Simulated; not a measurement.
# Mo: strong compression, part 2 of 2

How does Mo (beta tin type) answer strong compression, and how long do frozen cores keep up with all electrons? The runs shown use LAPW, crystal datasets and norm-conserving. Companion runs by PAW are cited. Its runs: the reference run (LAPW); volume scaled by 1 (crystal datasets and norm-conserving); volume scaled by 0.88 (LAPW and norm-conserving); volume scaled by 0.78 (LAPW); volume scaled by 0.68 (LAPW); volume scaled by 0.58 (LAPW); volume scaled by 0.5 (LAPW, crystal datasets and norm-conserving); volume scaled by 0.43 (LAPW, crystal datasets and norm-conserving).

DFT PBE; a cell built from a prototype (beta tin type), not taken from measurement. «Crystal datasets» are all-electron PAW datasets made for this crystal. The steps go on from the part before.

### Step 13. Volume scaled by 0.43, LAPW

The input, input.yaml:

```yaml
crystal:
  lattice:
    - [-1.9022929191, 1.9022929191, 1.0032433855]
    - [1.9022929191, -1.9022929191, 1.0032433855]
    - [1.9022929191, 1.9022929191, -1.0032433855]
  atoms:
    - { symbol: Mo, position: [-0.375, -0.125, -0.25] }
    - { symbol: Mo, position: [0.375, 0.125, 0.25] }
kpoints:
  mp_grid: { grid: [18, 18, 18] }
  band_path:
    path:
      - [0.0, 0.0, 0.0]
      - [0.0, 0.0, 0.5]
      - [-0.5, 0.5, 0.5]
      - [0.0, 0.0, 0.0]
      - [0.3195340997, 0.3195340997, -0.3195340997]
      - [-0.3195340997, 0.6804659003, 0.3195340997]
      - [-0.5, 0.5, 0.5]
      - [0.0, 0.0, 0.5]
      - [0.25, 0.25, 0.25]
    npoints: 8
scf:
  occupations: { method: fermi_dirac, width: 0.05 }
hamiltonian:
  xc: pbe
  pseudopotentials: { kind: all_electron, lapw: { basis_error: 0.001 } }
output:
  forces: true
  stress: true
  eigenvalues: true
  populations: true
  dos: { projected: true, de: 0.2, e_range: [-14, 8] }
```

Started as:

```bash
> dft run input.yaml --threads 1 --pin off --max-ram 2048MiB --backend cpu --events-out ev --progress --plain --runs-dir out
```

The program printed:

```text
Mo: projections on atomic orbitals take those of the free atom 1s2 2s2 2p6 3s2 3p6 3d10 4s2 4p6 4d5 5s1, of charge +0.00 (hamiltonian.pseudopotentials.projection_atoms)
LAPW: plane waves up to 11.231 Å⁻¹, error target 1.0e-3 eV per atom; small_component_spin mean_spin; Mo in spheres of 0.984 Å, 32 of its electrons in bands, Dirac shells []
Engine: dft
Pseudopotentials: kind: all_electron
Pseudopotential: Mo, LAPW, valence charge 32, Koelling and Harmon's equation, gaussian nucleus
Functional definition: PBE
  parameter kappa = 0.804
  parameter beta = 0.06672455060314922
  exchange = pbe_x(kappa = kappa, mu = beta*pi^2/3)
  correlation = pbe_c(beta = beta)
Crystal: 2 atoms, lattice volume = 14.522 Å³
Basis set: ecut = 480.6083762846467 eV, 343 PW (Γ), FFT grids on a1+a2, a2, a3, exchange–correlation at level 2
Bands: 39, of which v1, the nominal top of the filled ones, is band 32 counted from 1 (31 counted from 0)
Symmetry: 16 space group operations
Space group: I41/amd (ITA 141), of the structure as read, at distance tolerance 2.4e-5 Å
k-points: 480 of 5832
Non-local potential: Mo, projectors of the file, none
Initial density: superposition of atomic densities (chi_scale 0.1, normalization cell)
Initial wavefunctions: plane waves of lowest kinetic energy (no species holds an atomic orbital)
Functional: x = pbe(κ = 0.804, μ = 0.2195149727645171), c = pbe(β = 0.06672455060314922)
iter 1 solved again at ethr=6.05e-5 eV; its pass at ethr=1.00e-1 eV (dr2=3.87e-2 eV) is discarded
SCF iter   1: F=—  HF=-220326.012529 eV  |F-HF|=—  |Δ(HF+E_count)|=         —  Δρ=3.32e-2  dr2=3.92e-2  ethr=6.05e-5  ⟨swp⟩=3.0  Hψ=130878  notcnv=0
preconditioner: auto → none  [metal: Δε(μ)=0.013 eV  Ē_g=30.817 eV  σ=0.050 eV  W_gap=0.06  n_scr=8 (ndim 8)  ℏωp=47.7 eV  f_vac=0.000  D(μ)=0.71/eV (n_scr^D=4)  sad-step TF]
SCF iter   2: F=—  HF=-220325.989086 eV  |F-HF|=—  |Δ(HF+E_count)|=   2.34e-2  Δρ=1.96e-2  dr2=1.49e-2  ethr=6.05e-5  ⟨swp⟩=2.0  Hψ=55276  notcnv=0
iter 3 solved again at ethr=6.34e-7 eV; its pass at ethr=2.33e-5 eV (dr2=4.06e-4 eV) is discarded
SCF iter   3: F=—  HF=-220325.984791 eV  |F-HF|=—  |Δ(HF+E_count)|=   4.29e-3  Δρ=3.06e-3  dr2=4.05e-4  ethr=6.34e-7  ⟨swp⟩=2.0  Hψ=93458  notcnv=0
SCF iter   4: F=—  HF=-220325.984780 eV  |F-HF|=—  |Δ(HF+E_count)|=         —  Δρ=5.48e-4  dr2=1.39e-5  ethr=6.33e-7  ⟨swp⟩=2.0  Hψ=55260  notcnv=0
the basis was enlarged: its passes take 252.0 KiB over the memory plan, 1 of 1 planned eigensolver slots
SCF iter   5: F=—  HF=-220325.984797 eV  |F-HF|=—  |Δ(HF+E_count)|=   1.69e-5  Δρ=5.49e-5  dr2=1.31e-7  ethr=2.17e-8  ⟨swp⟩=2.3  Hψ=55458  notcnv=0
SCF iter   6: F=-220325.984797 eV  HF=-220325.984797 eV  |F-HF|=2.15e-9  |Δ(HF+E_count)|=   1.23e-7  Δρ=4.39e-6  dr2=5.95e-10  ethr=2.04e-10  ⟨swp⟩=3.0  Hψ=57923  notcnv=0
SCF 1 converged in 6 iterations: F = -220325.984797 eV  dr2 = 5.95e-10
NSCF: frozen V_eff on 65 k-points
SCF converged after 6 iterations
Free energy (F): -220325.984797 eV
Harris-Foulkes:  -220325.984797 eV  (|F-HF|=2.15e-9)
Internal energy: -220325.978876 eV  (E = F + TS)
E sigma→0 (E₀):  -220325.981836 eV
Entropy (-TS):   -0.005921 eV (-2.961 meV/atom)
Fermi energy:    53.114466 eV
--- Per-component energies (eV) ---
  E_band       = -8099.289828
  E_kinetic    = 228584.524576
  E_xc         = -6789.167515
  E_electrostatic = -442121.335937  (all electrons and nuclei)
  E_smearing   = -0.005921  (= −TS)
  E_closure    = 0.000000  (closes the sum)
  E_atoms      = -220333.846449  (free atoms, spherical and without spin; not in F)
  Σ components = -220325.984797   (vs F -220325.984797, Δ=0.00e0)
  Basis errors (estimates in eV, not in F): energy 4.0e-4 per atom: plane waves 3.6e-4 (2.0e-4 summed), levels above the bands 1.1e-123, relativity 4.7e-8, radial functions 3.8e-5, core shells 2.6e-12; eigenvalues (radial functions only) 2.8e-6; not estimated: angular momenta, meshes, grids; target (lapw.basis_error) 1.0e-3; muffin-tin radii Mo 0.984 Å
--- Forces (eV/Å), atoms counted from 1 ---
  atom   1  Mo    -0.00000000     0.00000000     0.00000000
  atom   2  Mo    -0.00000000    -0.00000000     0.00000000
  max |Σ_I F_I| component: 8.33e-17 eV/Å
--- Stress (GPa, compression-positive) ---
      966.637982       0.000000       0.000000
        0.000000     966.637982      -0.000000
        0.000000      -0.000000     967.379661
  P = ⅓ Tr σ = 966.8852 GPa (9668.852 kbar)
--- Band table (eV; the first three rows and the last of 480) ---
  k-point 0: bands = ["-418.9345", "-418.9344", "-321.6451", "-321.6450", "-321.6449", "-321.6449", "-321.6446", "-321.6446", "-163.4753", "-163.4733", "-163.4714", "-163.4714", "-163.4711", "-163.4711", "-163.4706", "-163.4692", "-163.4669", "-163.4598", "-13.7141", "-7.8751", "11.0564", "11.0564", "20.0005", "20.0005", "20.4228", "20.5347", "36.4582", "42.2378", "44.4920", "44.9291", "46.6022", "54.1129", "54.1129", "54.6458", "54.6458", "63.7709", "68.2941", "70.1271", "70.1271"]
  k-point 1: bands = ["-418.9345", "-418.9344", "-321.6451", "-321.6450", "-321.6449", "-321.6449", "-321.6446", "-321.6446", "-163.4753", "-163.4734", "-163.4714", "-163.4714", "-163.4711", "-163.4711", "-163.4706", "-163.4692", "-163.4668", "-163.4598", "-13.6786", "-7.9328", "11.1004", "11.1088", "19.7559", "19.8976", "20.5359", "20.5621", "36.6036", "42.3891", "44.4780", "44.8730", "46.7224", "54.1869", "54.2476", "54.7542", "54.7787", "63.4680", "67.1062", "69.9678", "71.1959"]
  k-point 2: bands = ["-418.9345", "-418.9344", "-321.6451", "-321.6450", "-321.6449", "-321.6449", "-321.6446", "-321.6446", "-163.4753", "-163.4734", "-163.4714", "-163.4714", "-163.4712", "-163.4711", "-163.4704", "-163.4692", "-163.4666", "-163.4600", "-13.5727", "-8.1021", "11.2319", "11.2648", "19.2828", "19.5987", "20.5396", "20.7288", "37.0361", "42.8339", "44.4131", "44.7183", "47.1013", "54.4049", "54.6348", "55.0745", "55.1584", "62.6122", "65.2688", "69.4883", "72.6198"]
  k-point 479: bands = ["-418.9345", "-418.9345", "-321.6450", "-321.6450", "-321.6449", "-321.6449", "-321.6445", "-321.6445", "-163.4743", "-163.4743", "-163.4714", "-163.4714", "-163.4710", "-163.4710", "-163.4703", "-163.4703", "-163.4630", "-163.4630", "-10.7850", "-10.7850", "8.7225", "8.7225", "20.2677", "20.2677", "21.5452", "21.5452", "44.6740", "44.6740", "48.1136", "48.1136", "52.8257", "52.8257", "54.2869", "54.2869", "56.9432", "56.9432", "60.0475", "60.0475", "72.6876"]
--- Löwdin populations: 2 sites ---
  site symbol       q [e]
     0     Mo     41.9168
     1     Mo     41.9168
  spilling = 0.001981 (of n_electrons = 84.000000)
```

Run time: 2.6 min. Hardware: 1 thread of Arm Neoverse V1, shared host; peak memory 1.4 GiB.

In short: pressure 966.89 GPa; no gap.

Levels at the path's labelled points, in eV from the Fermi level:

| point | band 29 | band 30 | band 31 | band 32 | band 33 | band 34 | band 35 |
| --- | --- | --- | --- | --- | --- | --- | --- |
| Γ | -8.62 | -8.19 | -6.51 | 1.00 | 1.00 | 1.53 | 1.53 |
| X | -6.68 | -6.68 | -1.51 | -1.51 | 5.81 | 5.81 | 5.99 |
| M | -5.00 | -5.00 | -0.29 | -0.29 | 1.17 | 1.17 | 3.83 |
| Γ | -8.62 | -8.19 | -6.51 | 1.00 | 1.00 | 1.53 | 1.53 |
| Z | -5.39 | -5.32 | -1.55 | -0.17 | -0.17 | 1.84 | 3.96 |
| Z0 | -5.39 | -5.32 | -1.55 | -0.17 | -0.17 | 1.84 | 3.96 |
| M | -5.00 | -5.00 | -0.29 | -0.29 | 1.17 | 1.17 | 3.83 |
| X | -6.68 | -6.68 | -1.51 | -1.51 | 5.81 | 5.81 | 5.99 |
| P | -10.39 | -10.39 | -0.84 | -0.84 | 6.50 | 6.50 | 9.88 |

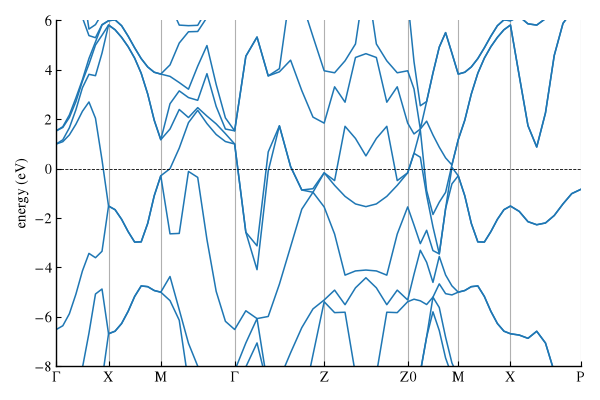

Bands along the path, counted from its Fermi level.

States per cell in windows of 1 eV (zero at the Fermi level; grid of 0.20 eV, so sharp peaks spill over the borders):

| from | to | total | Mo 4d |
| --- | --- | --- | --- |
| -10 | -9 | 0.73 | 0.67 |
| -9 | -8 | 1.22 | 1.13 |
| -8 | -7 | 1.17 | 1.05 |
| -7 | -6 | 0.96 | 0.85 |
| -6 | -5 | 0.96 | 0.80 |
| -5 | -4 | 0.88 | 0.73 |
| -4 | -3 | 1.02 | 0.83 |
| -3 | -2 | 0.84 | 0.70 |
| -2 | -1 | 0.89 | 0.77 |
| -1 | 0 | 0.82 | 0.72 |
| 0 | 1 | 0.89 | 0.77 |
| 1 | 2 | 0.95 | 0.82 |
| 2 | 3 | 0.85 | 0.74 |
| 3 | 4 | 0.90 | 0.77 |
| 4 | 5 | 1.27 | 1.07 |

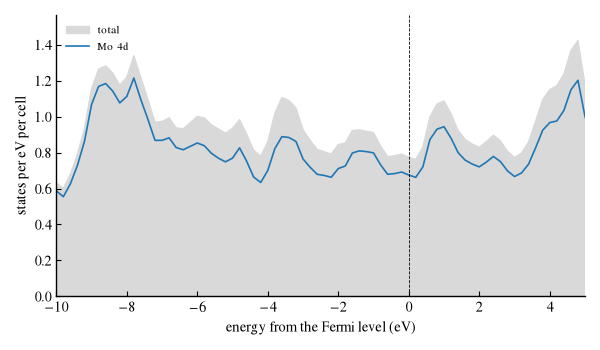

Density of states, total and projected.

### Step 14. Volume scaled by 0.43, crystal datasets

The input, input.yaml:

```yaml
crystal:
  lattice:
    - [-1.9022929191, 1.9022929191, 1.0032433855]
    - [1.9022929191, -1.9022929191, 1.0032433855]
    - [1.9022929191, 1.9022929191, -1.0032433855]
  atoms:
    - { symbol: Mo, position: [-0.375, -0.125, -0.25] }
    - { symbol: Mo, position: [0.375, 0.125, 0.25] }
kpoints:
  mp_grid: { grid: [18, 18, 18] }
scf:
  occupations: { method: fermi_dirac, width: 0.05 }
hamiltonian:
  xc: pbe
  pseudopotentials: { kind: all_electron, datasets: crystal }
output:
  forces: true
  stress: true
  eigenvalues: true
```

Started as:

```bash
> dft run input.yaml --threads 1 --pin off --max-ram 2048MiB --backend cpu --events-out ev --progress --plain --runs-dir out
```

The program printed, shortened:

```text
[...]
band count auto-derived: 21 (N_el = 28.0; filled up to band 14; 18 by the electrons, moments and atoms)
[...]
Pseudopotentials: kind: all_electron
Pseudopotential: Mo, paw, valence charge 14, recommended cutoff 540 eV (normal), Koelling and Harmon's equation, gaussian nucleus
Functional definition: PBE
[...]
Crystal: 2 atoms, lattice volume = 14.522 Å³
[...]
--- Stress (GPa, compression-positive) ---
      966.644589      -0.000000       0.000000
       -0.000000     966.644589       0.000000
        0.000000       0.000000     967.383051
  P = ⅓ Tr σ = 966.8907 GPa (9668.907 kbar)
--- Band table (eV; the first three rows and the last of 480) ---
  k-point 0: bands = ["-13.7141", "-7.8752", "11.0564", "11.0564", "20.0006", "20.0006", "20.4228", "20.5347", "36.4582", "42.2378", "44.4920", "44.9290", "46.6022", "54.1129", "54.1129", "54.6457", "54.6457", "63.7709", "68.2940"]
[...]
```

Run time: 67 s. Hardware: 1 thread of Arm Neoverse V1, shared host; peak memory 1.1 GiB.

This run gives: pressure 966.89 GPa; no gap.

### Step 15. Volume scaled by 0.43, norm-conserving

Edit input.yaml of step 14 so:

```diff
@@ -14,3 +14,3 @@
   xc: pbe
-  pseudopotentials: { kind: all_electron, datasets: crystal }
+  pseudopotentials: { kind: nc }
 output:
```

Started as:

```bash
> dft run input.yaml --threads 1 --pin off --max-ram 2048MiB --backend cpu --events-out ev --progress --plain --runs-dir out
```

The program printed, shortened:

```text
[...]
Pseudopotentials: kind: nc
Pseudopotential: Mo, nc, valence charge 14, recommended cutoff 1088.45545 eV (normal), Mo.nc.paw
Functional definition: PBE
[...]
Crystal: 2 atoms, lattice volume = 14.522 Å³
Basis set: ecut = 1088.45545 eV, 1197 PW (Γ), exchange–correlation on 64×64×64 points (8 copies of the dense FFT grid, shifted against one another)
[...]
--- Stress (GPa, compression-positive) ---
      964.982003       0.000000       0.000000
        0.000000     964.982003      -0.000000
        0.000000      -0.000000     965.635161
  P = ⅓ Tr σ = 965.1997 GPa (9651.997 kbar)
--- Band table (eV; the first three rows and the last of 480) ---
  k-point 0: bands = ["-18.1856", "-12.3514", "6.5859", "6.5859", "15.5243", "15.5243", "15.9464", "16.0585", "31.9843", "37.7609", "40.0135", "40.4503", "42.1273", "49.6315", "49.6315", "50.1628", "50.1628", "59.2695"]
[...]
```

It took 23 s on 1 thread of Arm Neoverse V1, shared host; peak memory 0.51 GiB.

Read from it: pressure 965.20 GPa; no gap.

### Step 16. The series in one table

The PAW rows are taken from companion runs at the same settings.

```
          method  volume over the first  volume (Å³/atom)  pressure (GPa)  SCF cycles, all passes
            LAPW                      1            16.886            0.02                       8
            LAPW                   0.88            14.860           34.06                       8
            LAPW                   0.78            13.171           84.43                       8
            LAPW                   0.68            11.482          172.78                       7
            LAPW                   0.58             9.794          336.60                       7
            LAPW                    0.5             8.443          580.14                       7
            LAPW                   0.43             7.261          966.89                       6
             PAW                      1            16.886            0.02                       6
             PAW                   0.88            14.860           34.09                       6
             PAW                   0.78            13.171           84.48                       6
             PAW                   0.68            11.482          172.85                       6
             PAW                   0.58             9.794          336.66                       6
             PAW                    0.5             8.443          580.02                       6
             PAW                   0.43             7.261          965.84                       7
PAW (core large)                   0.43             7.261          965.84                       7
crystal datasets                      1            16.886            0.02                       8
crystal datasets                    0.5             8.443          580.15                       7
crystal datasets                   0.43             7.261          966.89                       7
 norm-conserving                      1            16.886            0.05                       6
 norm-conserving                   0.88            14.860           34.08                       6
 norm-conserving                    0.5             8.443          579.45                       6
 norm-conserving                   0.43             7.261          965.20                       5
```

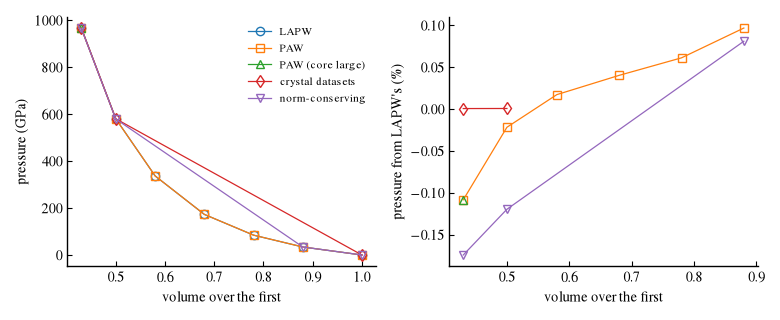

The series against volume.

### Step 17. Results

The summary covers parts 1 to 2.

```
                                       quantity      value
            LAPW pressure at 0.43 of the volume  966.9 GPa
             PAW pressure at 0.43 of the volume  965.8 GPa
PAW (core large) pressure at 0.43 of the volume  965.8 GPa
crystal datasets pressure at 0.43 of the volume  966.9 GPa
 norm-conserving pressure at 0.43 of the volume  965.2 GPa
    fitted bulk modulus at zero pressure (LAPW)    205 GPa
                        its pressure derivative       4.03
```

By LAPW the pressure climbs to 967 GPa at 0.43 of the first volume. One third-order Birch-Murnaghan curve follows these points (B₀ = 205 GPa, B′ = 4.03, misfit at most 2.12 GPa). A fit over so wide a range leans to the high pressures, so B₀ can be off by several per cent. Where LAPW's pressure is over 3 GPa, PAW's departs from it by at most 0.1 %, at 0.43 of the volume. The ions are at rest, and the electrons smeared by 0.05 eV.
